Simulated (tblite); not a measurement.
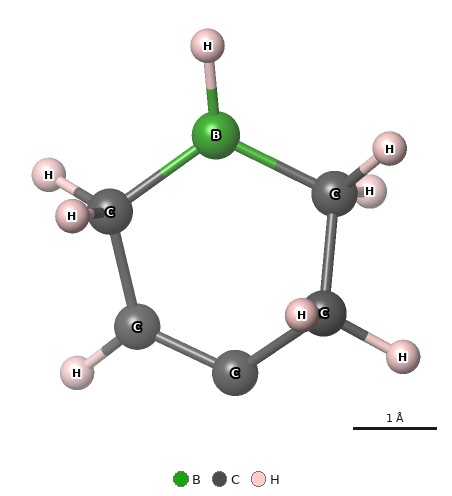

*The starting structure (ball-and-stick view, seen at a tilt).*

Bond lengths as drawn: B–C 1.59 to 1.61 Å, B–H 1.19 Å, C–C 1.35 to 1.53 Å and C–H 1.07 to 1.12 Å.

# Geometry relaxation of C5H8B

System: C5H8B, multiplicity 2, SMILES B1CC=[C]CC1.
Method: GFN2-xTB geometry optimisation, gas phase (tblite 0.8.0).

It belongs to a series of runs on one base structure; here: H removed from sp2 C.

## Input file
```
{"job": {"kind": "relax", "xc": "GFN2-xTB", "basis": "xTB"}, "charge": 0, "multiplicity": 2}
B      0.125300     1.268200     0.263800
C      1.373800     0.519400    -0.379900
C      1.329600    -0.977800    -0.114600
C      0.156000    -1.631700    -0.028300
C     -1.166100    -0.928200    -0.146200
C     -1.175100     0.391700     0.631100
H     -0.017500     2.427500     0.043600
H      1.397300     0.702900    -1.460500
H      2.314200     0.924300     0.073000
H      2.244000    -1.530100    -0.022600
H     -1.358100    -0.720200    -1.231000
H     -1.978500    -1.591500     0.220400
H     -1.158700     0.179700     1.733600
H     -2.086900     0.965300     0.395300
```

The first line tells a small driver script what to run in tblite; the rest is the geometry in Å.

Machine: 1 CPU thread, shared host.

Run as:
```bash
OMP_NUM_THREADS=1 python <driver script> task.json out
```

## Log
```
step      E/eV     max force
  0    -431.94979    2.730
  1    -432.09951    2.122
  2    -432.17150    0.693
  3    -432.20045    0.430
  4    -432.21816    0.261
  5    -432.22283    0.225
  6    -432.23124    0.288
  7    -432.23949    0.344
  8    -432.24739    0.321
  9    -432.25393    0.231
 10    -432.26027    0.238
 11    -432.26565    0.223
 12    -432.26949    0.156
 13    -432.27164    0.121
 14    -432.27341    0.145
 15    -432.27562    0.171
 16    -432.27778    0.153
 17    -432.27933    0.092
 18    -432.28026    0.079
 19    -432.28102    0.084
 20    -432.28181    0.095
 21    -432.28257    0.063
 22    -432.28323    0.057
 23    -432.28383    0.061
 24    -432.28450    0.077
 25    -432.28530    0.075
 26    -432.28610    0.061
 27    -432.28678    0.062
 28    -432.28742    0.075
 29    -432.28823    0.081
 30    -432.28941    0.092
 31    -432.29082    0.103
 32    -432.29205    0.088
 33    -432.29299    0.074
 34    -432.29388    0.079
 35    -432.29483    0.084
 36    -432.29567    0.088
 37    -432.29623    0.052
 38    -432.29656    0.049
 39    -432.29685    0.039
 40    -432.29715    0.053
 41    -432.29739    0.041
 42    -432.29756    0.030
 43    -432.29768    0.030
 44    -432.29781    0.033
 45    -432.29796    0.035
 46    -432.29808    0.022
 47    -432.29814    0.015
 48    -432.29817    0.015
 49    -432.29820    0.017
 50    -432.29824    0.017
 51    -432.29830    0.018
 52    -432.29836    0.020
 53    -432.29843    0.025
 54    -432.29850    0.027
 55    -432.29860    0.026
 56    -432.29872    0.029
 57    -432.29886    0.028
 58    -432.29901    0.027
 59    -432.29920    0.029
 60    -432.29947    0.045
 61    -432.29987    0.061
 62    -432.30035    0.066
 63    -432.30085    0.053
 64    -432.30135    0.049
 65    -432.30181    0.047
 66    -432.30211    0.140
 67    -432.30294    0.086
 68    -432.30369    0.070
 69    -432.30468    0.127
 70    -432.30487    0.076
 71    -432.30527    0.044
 72    -432.30541    0.038
 73    -432.30554    0.035
 74    -432.30584    0.021
 75    -432.30590    0.021
 76    -432.30595    0.012
 77    -432.30597    0.012
 78    -432.30599    0.009
```

## Trajectory as extended XYZ (Å, eV, eV/Å), 8 of the 79 frames kept, from step=0 to step=78
```
14
Properties=species:S:1:pos:R:3:forces:R:3 step=0 energy=-431.94979
B     0.1253    1.2682    0.2638   -0.7530  -0.1040  -1.1630
C     1.3738    0.5194   -0.3799    0.2210   0.2130   1.1110
C     1.3296   -0.9778   -0.1146   -2.0910  -1.5360   0.1050
C     0.1560   -1.6317   -0.0283    1.2130   2.4140  -0.3950
C    -1.1661   -0.9282   -0.1462   -0.0330  -1.0450  -0.3170
C    -1.1751    0.3917    0.6311    0.8240   0.6500   0.6580
H    -0.0175    2.4275    0.0436    0.2530  -0.2480   0.4720
H     1.3973    0.7029   -1.4605    0.1190   0.0350   0.1740
H     2.3142    0.9243    0.0730   -0.4690  -0.2840  -0.5670
H     2.2440   -1.5301   -0.0226    0.3390   0.0580   0.0150
H    -1.3581   -0.7202   -1.2310    0.0950  -0.2180   0.6970
H    -1.9785   -1.5915    0.2204    0.3020   0.3150  -0.2320
H    -1.1587    0.1797    1.7336   -0.1980   0.1340  -0.8280
H    -2.0869    0.9653    0.3953    0.1800  -0.3830   0.2710
14
Properties=species:S:1:pos:R:3:forces:R:3 step=11 energy=-432.26565
B     0.0734    1.2847    0.1463    0.0820  -0.0580  -0.0380
C     1.3726    0.5243   -0.3365    0.0000  -0.0180  -0.0200
C     1.3081   -0.9903   -0.0969   -0.1260   0.0680  -0.0850
C     0.1418   -1.5676   -0.0611    0.1950   0.0370  -0.0210
C    -1.1833   -0.9544   -0.1613   -0.0880   0.1820   0.0950
C    -1.1745    0.4182    0.5688    0.0470  -0.0590  -0.0150
H     0.0575    2.4566    0.1625   -0.0180  -0.0100   0.0560
H     1.4504    0.6760   -1.4241    0.0170   0.0180   0.0790
H     2.3096    0.9169    0.0744   -0.1450  -0.0110   0.0120
H     2.2521   -1.5116   -0.0245   -0.0830   0.0020   0.0470
H    -1.4188   -0.7798   -1.2166   -0.0480  -0.1130  -0.0360
H    -1.9613   -1.5988    0.2551   -0.0060  -0.0160   0.0200
H    -1.0767    0.2266    1.6449    0.0310   0.0050  -0.0340
H    -2.1516    0.8988    0.4467    0.1420  -0.0270  -0.0590
14
Properties=species:S:1:pos:R:3:forces:R:3 step=22 energy=-432.28323
B     0.0792    1.2866    0.1282    0.0200   0.0000  -0.0100
C     1.3753    0.5337   -0.3517    0.0140   0.0070   0.0180
C     1.2946   -0.9791   -0.1162    0.0110   0.0320  -0.0460
C     0.1349   -1.5647   -0.0844    0.0020   0.0070   0.0230
C    -1.2026   -0.9676   -0.1600    0.0340  -0.0100  -0.0150
C    -1.1629    0.4149    0.5327   -0.0030   0.0350   0.0230
H     0.0672    2.4552    0.2319    0.0020  -0.0320  -0.0060
H     1.5020    0.7035   -1.4290    0.0130  -0.0220   0.0270
H     2.2846    0.9251    0.1103    0.0220  -0.0180   0.0110
H     2.2332   -1.5046   -0.0097   -0.0370   0.0120  -0.0340
H    -1.4796   -0.8474   -1.2129   -0.0450  -0.0210  -0.0030
H    -1.9590   -1.6045    0.3096    0.0420   0.0010   0.0020
H    -1.0386    0.2399    1.6080   -0.0320   0.0100   0.0430
H    -2.1289    0.9086    0.4211   -0.0430  -0.0030  -0.0330
14
Properties=species:S:1:pos:R:3:forces:R:3 step=33 energy=-432.29299
B     0.0919    1.2848    0.1351   -0.0390  -0.0220   0.0220
C     1.3985    0.5443   -0.3380   -0.0220  -0.0130   0.0220
C     1.2988   -0.9719   -0.1591    0.0140  -0.0380  -0.0590
C     0.1390   -1.5542   -0.1270   -0.0260  -0.0400   0.0570
C    -1.2096   -0.9838   -0.1355    0.0410  -0.0070   0.0030
C    -1.1708    0.4228    0.5172   -0.0290   0.0130  -0.0280
H     0.0776    2.4523    0.2555    0.0040  -0.0340  -0.0060
H     1.5704    0.7431   -1.4035   -0.0090   0.0230   0.0270
H     2.2970    0.9048    0.1696   -0.0060   0.0210   0.0150
H     2.2308   -1.5152   -0.1022    0.0160   0.0070  -0.0240
H    -1.5623   -0.9075   -1.1713    0.0060   0.0050   0.0530
H    -1.9118   -1.6307    0.4024    0.0230   0.0460  -0.0240
H    -1.1260    0.2913    1.6062    0.0490   0.0040  -0.0390
H    -2.1243    0.9194    0.3286   -0.0220   0.0370  -0.0190
14
Properties=species:S:1:pos:R:3:forces:R:3 step=45 energy=-432.29796
B     0.0915    1.2807    0.1356   -0.0050   0.0010  -0.0060
C     1.4028    0.5430   -0.3208    0.0080  -0.0020  -0.0040
C     1.3019   -0.9787   -0.1970   -0.0150  -0.0090  -0.0070
C     0.1427   -1.5591   -0.1298    0.0010   0.0070   0.0020
C    -1.2076   -0.9953   -0.1133   -0.0240   0.0230   0.0100
C    -1.1816    0.4329    0.4938   -0.0100  -0.0170   0.0150
H     0.0861    2.4453    0.2676   -0.0040   0.0200  -0.0070
H     1.6030    0.7836   -1.3724    0.0210  -0.0010   0.0100
H     2.2860    0.8857    0.2258   -0.0020   0.0060  -0.0020
H     2.2354   -1.5227   -0.1904    0.0040  -0.0010  -0.0040
H    -1.5882   -0.9518   -1.1396    0.0030  -0.0060   0.0030
H    -1.8903   -1.6293    0.4607    0.0000  -0.0030  -0.0080
H    -1.1528    0.3362    1.5866    0.0020  -0.0020  -0.0030
H    -2.1297    0.9288    0.2711    0.0210  -0.0160   0.0010
14
Properties=species:S:1:pos:R:3:forces:R:3 step=56 energy=-432.29872
B     0.0872    1.2811    0.1249    0.0210  -0.0010  -0.0030
C     1.4044    0.5450   -0.3192    0.0130  -0.0260  -0.0020
C     1.2990   -0.9781   -0.2052    0.0080  -0.0040  -0.0130
C     0.1409   -1.5590   -0.1270   -0.0110   0.0100  -0.0170
C    -1.2105   -0.9965   -0.1063    0.0010  -0.0090  -0.0130
C    -1.1810    0.4312    0.4971   -0.0040   0.0070   0.0060
H     0.0778    2.4470    0.2456   -0.0100   0.0170  -0.0120
H     1.6366    0.7894   -1.3633   -0.0080   0.0060   0.0190
H     2.2751    0.8836    0.2512   -0.0160  -0.0070   0.0010
H     2.2318   -1.5243   -0.2167   -0.0030   0.0070   0.0130
H    -1.5903   -0.9513   -1.1328    0.0000  -0.0140  -0.0030
H    -1.8952   -1.6306    0.4654    0.0160   0.0040   0.0040
H    -1.1467    0.3381    1.5894    0.0020   0.0010   0.0080
H    -2.1298    0.9239    0.2748   -0.0100   0.0090   0.0130
14
Properties=species:S:1:pos:R:3:forces:R:3 step=67 energy=-432.30294
B     0.0595    1.2866    0.0506    0.0850  -0.0050  -0.0080
C     1.4040    0.5449   -0.2929    0.0690  -0.0440   0.0190
C     1.2905   -0.9815   -0.2482   -0.0050  -0.0020  -0.0240
C     0.1290   -1.5544   -0.1752   -0.0490   0.0140  -0.0080
C    -1.2188   -0.9893   -0.1027    0.0020  -0.0530  -0.0060
C    -1.1714    0.4316    0.5203    0.0150   0.0070  -0.0230
H     0.0150    2.4574    0.0234   -0.0170   0.0150  -0.0140
H     1.7967    0.8343   -1.2744   -0.0320   0.0120   0.0120
H     2.1830    0.8397    0.4180    0.0160   0.0290   0.0160
H     2.2182   -1.5369   -0.2968   -0.0260   0.0480   0.0020
H    -1.6367   -0.9355   -1.1149    0.0030  -0.0060   0.0390
H    -1.8760   -1.6314    0.4907   -0.0250   0.0020  -0.0060
H    -1.0554    0.3189    1.6040    0.0230  -0.0200   0.0210
H    -2.1381    0.9151    0.3759   -0.0590   0.0030  -0.0200
14
Properties=species:S:1:pos:R:3:forces:R:3 step=78 energy=-432.30599
B     0.0555    1.2883    0.0105    0.0030   0.0020  -0.0040
C     1.4176    0.5486   -0.2570    0.0010   0.0040  -0.0020
C     1.2816   -0.9769   -0.2896   -0.0010   0.0000   0.0010
C     0.1189   -1.5460   -0.2161    0.0040  -0.0010   0.0030
C    -1.2267   -0.9938   -0.0906   -0.0030   0.0040   0.0010
C    -1.1631    0.4353    0.5223    0.0010  -0.0010  -0.0020
H    -0.0217    2.4506   -0.1213   -0.0040   0.0040   0.0030
H     1.8962    0.8777   -1.1856   -0.0030  -0.0060   0.0060
H     2.1321    0.7992    0.5355   -0.0030  -0.0010  -0.0010
H     2.2040   -1.5322   -0.3860    0.0050  -0.0020  -0.0030
H    -1.6879   -0.9479   -1.0830   -0.0040  -0.0040   0.0020
H    -1.8572   -1.6324    0.5347    0.0010  -0.0020  -0.0040
H    -1.0104    0.3197    1.6016   -0.0010  -0.0020  -0.0010
H    -2.1395    0.9092    0.4024    0.0030   0.0040   0.0010
```

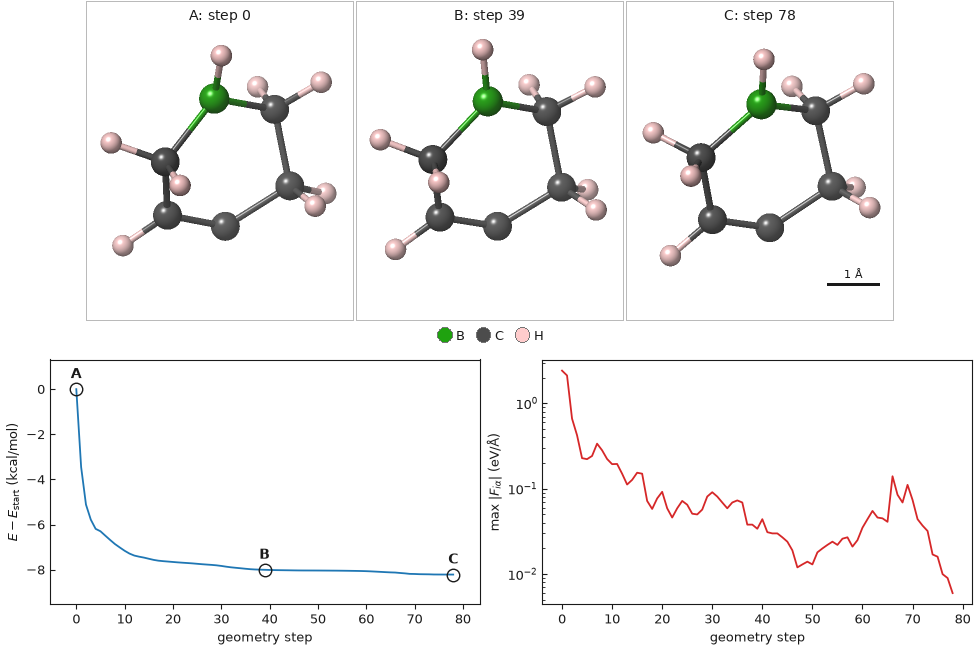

*Frames of the relaxation (ball-and-stick view, seen at a tilt) above the curves, on which the letters mark them (steps are counted from 0).*

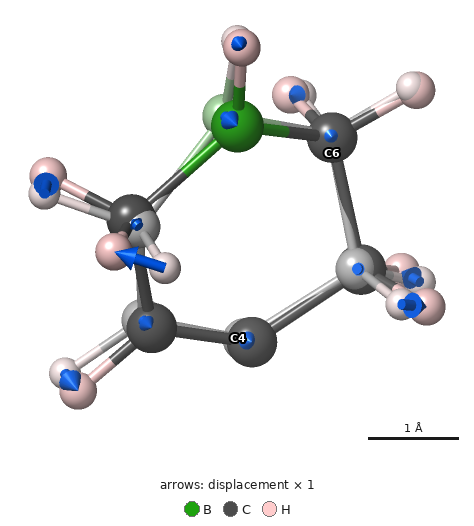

*Start (faint) and end (solid) with the displacements as blue arrows, at true length (ball-and-stick view, seen at a tilt). The two geometries are laid on each other by the best rigid fit.*

H8 moves most after the best rigid fit: 0.60 Å. Largest moves by element: H 0.60 Å, B 0.26 Å, C 0.21 Å. Among the contacts that change: C3–C4 1.346 → 1.297 Å, C4–C5 1.502 → 1.460 Å, B1–C6 1.611 → 1.573 Å, C5–C6 1.532 → 1.556 Å. Among the angles that change: C3–C4–C5 122.3° → 131.7°, B1–C6–H14 109.6° → 114.9°, C2–C3–H10 119.8° → 116.0°. Over 78 geometry steps the energy falls by 8.21 kcal/mol. Largest force component: 2.4 eV/Å at the start, 0.006 eV/Å at the end. (Atoms are counted from 1 in the order of the input.)

## Summary

| quantity | value |
| --- | --- |
| outcome | converged |
| total energy | −432.3060 eV |
| peak memory | 0.17 GiB |

The GFN2-xTB geometry optimisation behind this (14 atoms in its input) took 0.35 s on one thread of Arm Neoverse V1. The machine was shared with other jobs.
